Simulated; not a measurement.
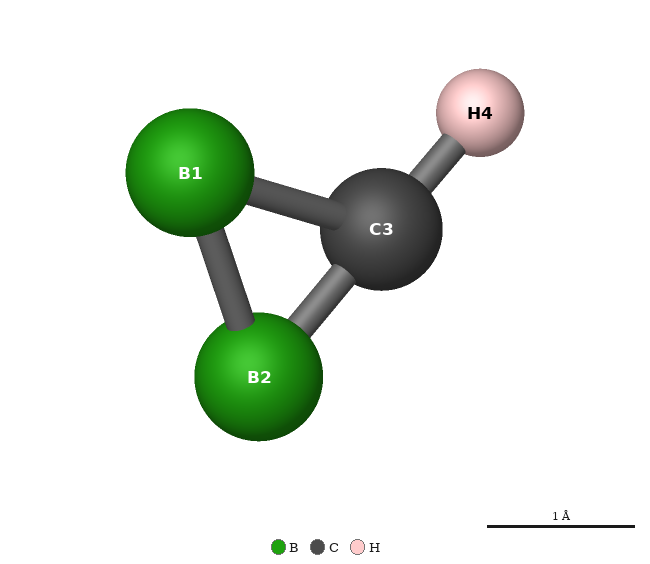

The atoms are numbered. The species has charge −1 and is a spin singlet. The computed structure is the end point of a PBE0-D4/def2-TZVPD optimisation. No frequency run is at hand to confirm it as a minimum.

Give these bond angles: B2–B1–C3, B1–B2–C3, B1–C3–B2, B1–C3–H4, B2–C3–H4.

```tsv
angle	degrees
B2–B1–C3	47.4
B1–B2–C3	69.8
B1–C3–B2	62.8
B1–C3–H4	117.9
B2–C3–H4	179.3
```

Time and hardware: the PBE0-D4/def2-TZVPD run behind this (4 atoms in its input) needed 6 s (wall time) on 2 threads of Arm Neoverse V1. The host was shared, so the time is rough. The program was a development build.
